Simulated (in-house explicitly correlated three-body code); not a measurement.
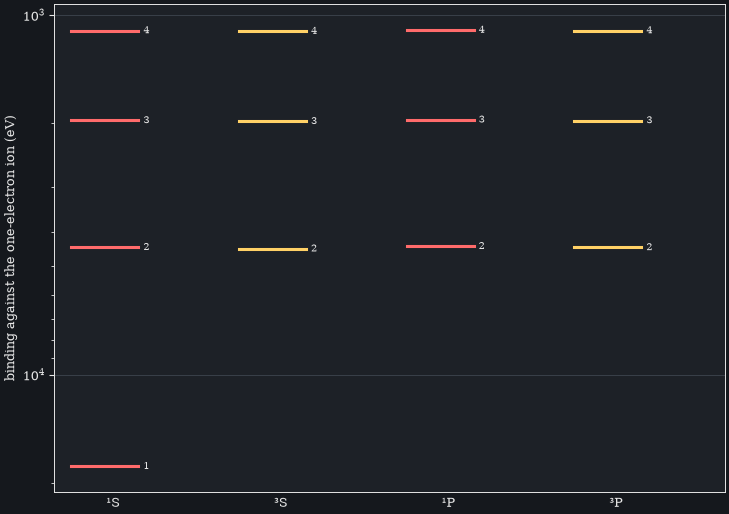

Two electrons around a point charge Z = 36.992. Computed variationally in 260 exponentially correlated functions with an in-house code, non-relativistic, converged to about 10⁻⁸ of the energy. The plot shows the bound S and P states that converged, by term and principal number n, on a logarithmic scale of binding.

Q: Describe the level scheme.

A: The ground state is bound by 17.99 keV. The n = 2 states drawn run, from the deepest, 2 ³S (4467 eV), 2 ³P (4429 eV), 2 ¹S (4424 eV), 2 ¹P (4397 eV). Exchange puts 2 ³S below 2 ¹S by 42.4 eV and 2 ³P below 2 ¹P by 32.1 eV. Quantum defects n − (Z − 1)/√(2 E(binding)): 2 ³S 0.014, 2 ³P 0.005, 2 ¹S 0.004, 2 ¹P −0.002.

Run time: the run behind this took 69 s of wall time on one thread of Arm Neoverse N1. The host was shared with other jobs, which can slow a run.
